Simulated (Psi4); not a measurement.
# C2H2Cl2Sn (SMILES C#[C][SnH]([Cl])[Cl]) at B3LYP/def2-SVP (density fitting, core potential, sweep point 4)

We compute energy and forces of C2H2Cl2Sn. 

The calculation is run with Psi4 1.11.

## Step 1: The molecule

The species is C2H2Cl2Sn (7 atoms), typed as a singlet with charge 0. SMILES: `C#[C][SnH]([Cl])[Cl]`. The shape is that of a PBE0-D4/def2-TZVP optimisation.

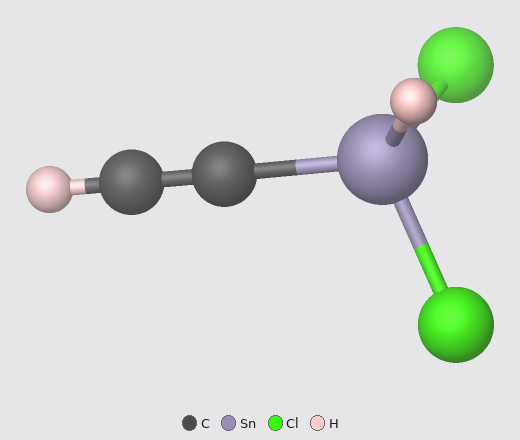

The structure, seen from a chosen angle (carbon dark grey, tin purple, chlorine green, hydrogen pink).

## Step 2: Energy and gradient at B3LYP/def2-SVP (density fitting, core potential, sweep point 4)

Contents of run.py:

```python
import psi4

psi4.set_memory(1600000000)
psi4.set_num_threads(1)
psi4.set_output_file('run.log', False)

molecule = psi4.geometry("""
C     -1.668000     1.349700     0.386500
C     -0.744900     0.592400     0.224500
Sn     0.833800    -0.704500    -0.025300
Cl     0.163900    -2.365900    -1.482000
Cl     2.540200     0.448400    -1.069500
H     -2.485300     2.020900     0.525300
H      1.421600    -1.409000     1.394900
units angstrom
symmetry c1
""")

options = {'basis': 'def2-SVP', 'scf_type': 'df', 'scf_initial_accelerator': 'ediis'}
psi4.set_options(options)

energy_value, wavefunction = psi4.gradient("b3lyp", molecule=molecule, return_wfn=True)
print('gradient / Eh bohr^-1')
print(energy_value.np.round(6))
print(f'energy = {wavefunction.energy():.10f} Eh')
for k, v in sorted(psi4.core.scalar_variables().items()):
    print(f'{k:45s} {v:18.10f}')
```

The run is started by

```console
$ python run.py
```

run.log:

```text
[-0.01203563  0.00995742  0.00149542]
 [ 0.00082364  0.00076083 -0.01006953]
 [ 0.00463369  0.01119861  0.00941231]
 [-0.0114143  -0.00780763  0.00659969]
 [ 0.00544383 -0.00446778 -0.00089899]
 [-0.00116908  0.00154121 -0.00377148]]

    h
    h
    h

    -----------------------------------------------------------------------

    Memory:     1.5 GiB
    Threads:    1
                ecpint, einsums, f̶o̶r̶t̶e̶, gauxc, gcp, g̶d̶m̶a̶, geometric, g̶p̶u̶_̶d̶f̶c̶c̶,
                i̶n̶t̶e̶g̶r̶a̶t̶o̶r̶x̶x̶, i̶p̶i̶, libefp, m̶d̶i̶, m̶p̶2̶d̶, m̶r̶c̶c̶, ooo,
                o̶p̶e̶n̶f̶e̶r̶m̶i̶o̶n̶p̶s̶i̶4̶, pcmsolver, p̶s̶i̶4̶f̶o̶c̶k̶c̶i̶, p̶s̶i̶x̶a̶s̶,
                p̶y̶e̶i̶n̶s̶u̶m̶s̶, r̶e̶s̶p̶, s̶i̶m̶i̶n̶t̶, s̶n̶s̶m̶p̶2̶,
                v̶2̶r̶d̶m̶_̶c̶a̶s̶s̶c̶f̶

gradient() will perform analytic gradient computation.

   => Loading Basis Set <=

    Name: DEF2-SVP
    Role: ORBITAL
    Keyword: BASIS

    !!!  WARNING: ECP capability is in beta. Please check occupations closely.  !!!

         ---------------------------------------------------------
                                   SCF
                              RKS Reference
                        1 Threads,   1525 MiB Core
         ---------------------------------------------------------

  ==> Geometry <==

    Molecular point group: c1
    Full point group: C1

    Geometry (in Angstrom), charge = 0, multiplicity = 1:

[... 154 lines left out ...]
                           Total Energy        Delta E     RMS |[F,P]|
[... 2 lines left out ...]
   @DF-RKS iter   1: -1211.62251037748001   -1.36778e+00   6.38312e-03 DIIS/EDIIS
[... 1 line left out ...]
   @DF-RKS iter   3: -1211.82703877819267   -3.45510e-01   2.64931e-03 DIIS/EDIIS
[... 1 line left out ...]
   @DF-RKS iter   5: -1211.86404393089811   -2.67336e-03   1.89846e-04 DIIS/EDIIS
[... 1 line left out ...]
   @DF-RKS iter   7: -1211.86424621283322   -4.48371e-06   6.09854e-06 DIIS
[... 1 line left out ...]
   @DF-RKS iter   9: -1211.86424644746126   -2.59299e-08   3.60779e-07 DIIS
[... 1 line left out ...]
   @DF-RKS iter  11: -1211.86424644824410   -2.34195e-11   1.47965e-08 DIIS
[... 1 line left out ...]
  Energy and wave function converged.
[... 31 lines left out ...]
  @DF-RKS Final Energy: -1211.86424644824319
[... 4 lines left out ...]
    One-Electron Energy =               -2473.0825802051813298
[... 1 line left out ...]
    DFT Exchange-Correlation Energy =     -69.6025154316455854
[... 1 line left out ...]
    VV10 Nonlocal Energy =                  0.0000000000000000
[... 15 lines left out ...]
 Dipole X            :          8.1728254           -8.6471945           -0.4743691
[... 1 line left out ...]
 Dipole Z            :         22.4694792          -21.6056422            0.8638370
[... 45 lines left out ...]
  ==> DFJKGrad: Density-Fitted SCF Gradients <==

    Gradient:                    1
    J tasked:                  Yes
    K tasked:                  Yes
    wK tasked:                  No
    Integrals threads:           1
    Memory [MiB]:             1144
    Schwarz Cutoff:          1E-12
    Fitting Condition:       1E-10

   => Auxiliary Basis Set <=

  Basis Set: (DEF2-SVP AUX)
    Blend: DEF2-UNIVERSAL-JKFIT
    Number of shells: 184
    Number of basis functions: 660
    Number of Cartesian functions: 837
    Spherical Harmonics?: true
    Max angular momentum: 5

  ==> DFT Potential <==

   => LibXC <=

    Version 7.1.2

   => Composite Functional: B3LYP <=

    B3LYP Hyb-GGA Exchange-Correlation Functional

    Deriv               =              1
    GGA                 =           TRUE
    Meta                =          FALSE

    Exchange Hybrid     =           TRUE
    MP2 Hybrid          =          FALSE

   => Exchange Functionals <=

    0.0800   Slater exchange
    0.7200         Becke 88

   => Exact (HF) Exchange <=

    0.2000               HF

   => Correlation Functionals <=

    0.1900   Vosko, Wilk & Nusair (VWN5_RPA)
    0.8100   Lee, Yang & Parr

   => LibXC Density Thresholds  <==

    XC_HYB_GGA_XC_B3LYP:  1.00E-15

   => Molecular Quadrature <=

    Radial Scheme          =       TREUTLER
    Pruning Scheme         =           NONE
    Nuclear Scheme         =       TREUTLER

    Blocking Scheme        =         OCTREE
    BS radius alpha        =              1
    Pruning alpha          =              1
    Radial Points          =             75
    Spherical Points       =            302
    Total Points           =         150093
    Total Blocks           =           1212
    Max Points             =            256
    Max Functions          =             93
    Weights Tolerance      =       1.00E-15

  -Total Gradient:
     Atom            X                  Y                   Z
    ------   -----------------  -----------------  -----------------
       1        0.013812321779    -0.011320291398    -0.002464978801
       2       -0.012035634815     0.009957415131     0.001495420788
       3        0.000823639610     0.000760830906    -0.010069533324
       4        0.004633688134     0.011198605410     0.009412308668
       5       -0.011414295111    -0.007807630295     0.006599689397
       6        0.005443831883    -0.004467780399    -0.000898991391
       7       -0.001169075179     0.001541210345    -0.003771478152

	total time  =          4 seconds =       0.07 minutes
```

On the terminal:

```text
gradient / Eh bohr^-1
[[ 0.013812 -0.01132  -0.002465]
 [-0.012036  0.009957  0.001495]
 [ 0.000824  0.000761 -0.01007 ]
 [ 0.004634  0.011199  0.009412]
 [-0.011414 -0.007808  0.0066  ]
 [ 0.005444 -0.004468 -0.000899]
 [-0.001169  0.001541 -0.003771]]
energy = -1211.8642464482 Eh
CURRENT ENERGY                                  -1211.8642464482
CURRENT REFERENCE ENERGY                        -1211.8642464482
DD SOLVATION ENERGY                                 0.0000000000
DFT FUNCTIONAL TOTAL ENERGY                     -1211.8642464482
DFT TOTAL ENERGY                                -1211.8642464482
DFT VV10 ENERGY                                     0.0000000000
DFT XC ENERGY                                     -69.6025154316
GRID ELECTRONS ALPHA                               34.9999994472
GRID ELECTRONS BETA                                34.9999994472
GRID ELECTRONS TOTAL                               69.9999988945
NUCLEAR REPULSION ENERGY                          362.6970493030
ONE-ELECTRON ENERGY                             -2473.0825802052
PCM POLARIZATION ENERGY                             0.0000000000
PE ENERGY                                           0.0000000000
SCF ITERATION ENERGY                            -1211.8642464482
SCF ITERATIONS                                     12.0000000000
SCF TOTAL ENERGY                                -1211.8642464482
TWO-ELECTRON ENERGY                               968.1237998856
XC GRID RADIAL POINTS                              75.0000000000
XC GRID SPHERICAL POINTS                          302.0000000000
XC GRID TOTAL POINTS                           150093.0000000000
```

It took 22 s on 1 thread of AMD EPYC 7R43 (Zen 3), shared host; peak memory 0.57 GiB.

## Step 3: What came out

At B3LYP/def2-SVP (density fitting, core potential, sweep point 4):

| quantity | value |
| --- | --- |
| total energy | -1211.86425 Eh |
| dipole moment | 2.60 D |
| HOMO energy | -8.44 eV |
| LUMO energy | -1.50 eV |
| HOMO–LUMO gap | 6.94 eV |
| largest force on an atom | 0.927 eV/Å |

In words: The largest force is 0.93 eV/Å: the shape isn't a stationary point for this species at this level.
